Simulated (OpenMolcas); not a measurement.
# C2ClF3 (chlorotrifluoroethylene): RI-MP2/aug-cc-pVDZ (RICD fitting)

Aim: the energy change on altering one bond length of C2ClF3 (chlorotrifluoroethylene) at RI-MP2/aug-cc-pVDZ (RICD fitting), from 2 runs. 

The results are computed with OpenMolcas 26.06.

## 1. The molecule

The species is C2ClF3 (6 atoms), meant as a singlet with charge 0. As SMILES, `FC(F)=C(F)Cl`. The shape is that of a GFN2-xTB optimisation.

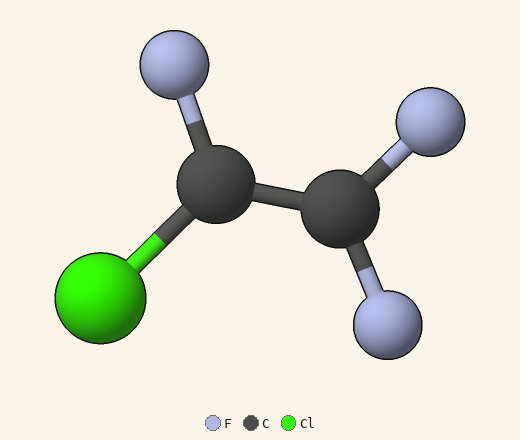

The structure, seen from a chosen angle (fluorine light blue, carbon dark grey, chlorine green).

## 2. A single-point energy at RI-MP2/aug-cc-pVDZ (RICD fitting)

The input, struct.xyz:

```xyz
6

F      0.753500    -1.669170     0.131800
C     -0.077040    -0.646760     0.235640
F     -1.177330    -0.979550     0.887500
C      0.151140     0.571920    -0.249990
F      1.284840     0.841200    -0.899610
Cl    -0.935120     1.882370    -0.105330
```

The input, job.inp:

```
>>> EXPORT MOLCAS_PRINT=2
&gateway
baslib=$CurrDir
coord=struct.xyz
basis=aug-cc-pVDZ
group=NoSym
ricd
&seward
&scf
prorbitals=0
&mbpt2
frozen=10
```

The basis set aug-cc-pVDZ is read from a file made from the Basis Set Exchange's data (not shown).

Command:

```console
$ export MOLCAS_MEM=1860
$ pymolcas job.inp > job.log
```

Log:

```text
--- Start Module: gateway ---
[...]
--- Stop Module: gateway /rc=_RC_ALL_IS_WELL_ ---
[...]
      Basis functions          142
[...]
--- Start Module: scf ---
[...]
       Convergence after  12 Iterations
[...]
::    Total SCF energy                               -833.5339452861
[...]
      Total spin, S                                     0.0000000000
[...]
      Total electronic charge=   56.000000
      Total            charge=   -0.000000
[...]
      Dipole Moment (debye):
      Origin of the operator (angstrom)=   -0.1333    0.2638   -0.0136
                   X= -4.3327E-01               Y=  2.8055E-01               Z=  1.3148E-01           Total=  5.3265E-01
      Quadrupole Moment (debye*angstrom):
[...]
--- Stop Module: scf /rc=_RC_ALL_IS_WELL_ ---
[...]
--- Start Module: mbpt2 ---
[...]
WARNING!
Default frozen orbitals as non valence orbitals is overwritten by user input.
Default values:  10
[...]
       Reference weight ( Cref**2 )         =        0.78263
::    Total MBPT2 energy                             -834.5467311698
[...]
--- Stop Module: mbpt2 /rc=_RC_ALL_IS_WELL_ ---
[...]
```

Wall time 11 s (1 thread of Arm Neoverse V1, shared host); peak memory 0.091 GiB.

## 3. The distorted shape at the same level

struct.xyz, as its differences from that of step 2:

```diff
@@ -2,3 +2,3 @@
 
-F      0.753500    -1.669170     0.131800
+F      0.836580    -1.771443     0.121413
 C     -0.077040    -0.646760     0.235640
```

The input, job.input:

```
* C2ClF3 RI-MP2

&gateway
 baslib=$CurrDir
 coord=struct.xyz
 basis=aug-cc-pVDZ
 group=NoSym
 ricd

&seward

&scf
 prorbitals=0

&mbpt2
 frozen=10
```

The basis set aug-cc-pVDZ is read from a file made from the Basis Set Exchange's data (not shown).

Command:

```console
$ export MOLCAS_MEM=1860
$ pymolcas job.input > job.log
```

Log:

```text
--- Start Module: gateway ---
[...]
--- Stop Module: gateway /rc=_RC_ALL_IS_WELL_ ---
[...]
      Basis functions          142
[...]
--- Start Module: scf ---
[...]
       Convergence after  12 Iterations
[...]
::    Total SCF energy                               -833.5163956111
[...]
      Total spin, S                                     0.0000000000
[...]
      Total electronic charge=   56.000000
      Total            charge=   -0.000000
[...]
      Dipole Moment (debye):
      Origin of the operator (angstrom)=   -0.1196    0.2470   -0.0153
                   X= -8.1043E-01               Y=  9.8152E-01               Z=  1.0652E-01           Total=  1.2773E+00
      Quadrupole Moment (debye*angstrom):
[...]
--- Stop Module: scf /rc=_RC_ALL_IS_WELL_ ---
[...]
--- Start Module: mbpt2 ---
[...]
WARNING!
Default frozen orbitals as non valence orbitals is overwritten by user input.
Default values:  10
[...]
       Reference weight ( Cref**2 )         =        0.77833
::    Total MBPT2 energy                             -834.5375959320
[...]
--- Stop Module: mbpt2 /rc=_RC_ALL_IS_WELL_ ---
[...]
```

Wall time 11 s (1 thread of Arm Neoverse V1, shared host); peak memory 0.092 GiB.

## 4. Results

At RI-MP2/aug-cc-pVDZ (RICD fitting), 10 core orbitals frozen:

| quantity | value |
| --- | --- |
| first shape: total energy | -834.54673 Eh |
| first shape: dipole moment (mean-field density) | 0.53 D |
| first shape: HOMO energy (Hartree–Fock orbitals) | -10.69 eV |
| first shape: LUMO energy (Hartree–Fock orbitals) | 1.71 eV |
| first shape: HOMO–LUMO gap (Hartree–Fock orbitals) | 12.41 eV |
| first shape: correlation energy (10 core orbitals frozen) | -1012.8 mEh |
| distorted shape: total energy | -834.53760 Eh |
| distorted shape: dipole moment (mean-field density) | 1.28 D |
| distorted shape: HOMO energy (Hartree–Fock orbitals) | -11.04 eV |
| distorted shape: LUMO energy (Hartree–Fock orbitals) | 1.66 eV |
| distorted shape: HOMO–LUMO gap (Hartree–Fock orbitals) | 12.70 eV |
| distorted shape: correlation energy (10 core orbitals frozen) | -1021.2 mEh |
| energy change with the F1–C2 bond stretched from 1.321 to 1.453 Å | 0.249 eV |

In words: With the F1–C2 bond stretched from 1.321 to 1.453 Å the energy rises by 0.25 eV (24.0 kJ/mol). The first shape isn't relaxed at this level, so the change isn't measured from a minimum. Mulliken charges (first shape) of the mean-field density run from -0.64 on F5 to +1.70 on C2; in a basis this large or diffuse they mean little. Mulliken charges (distorted shape) of the mean-field density run from -0.61 on F5 to +1.59 on C2; in a basis this large or diffuse they mean little.
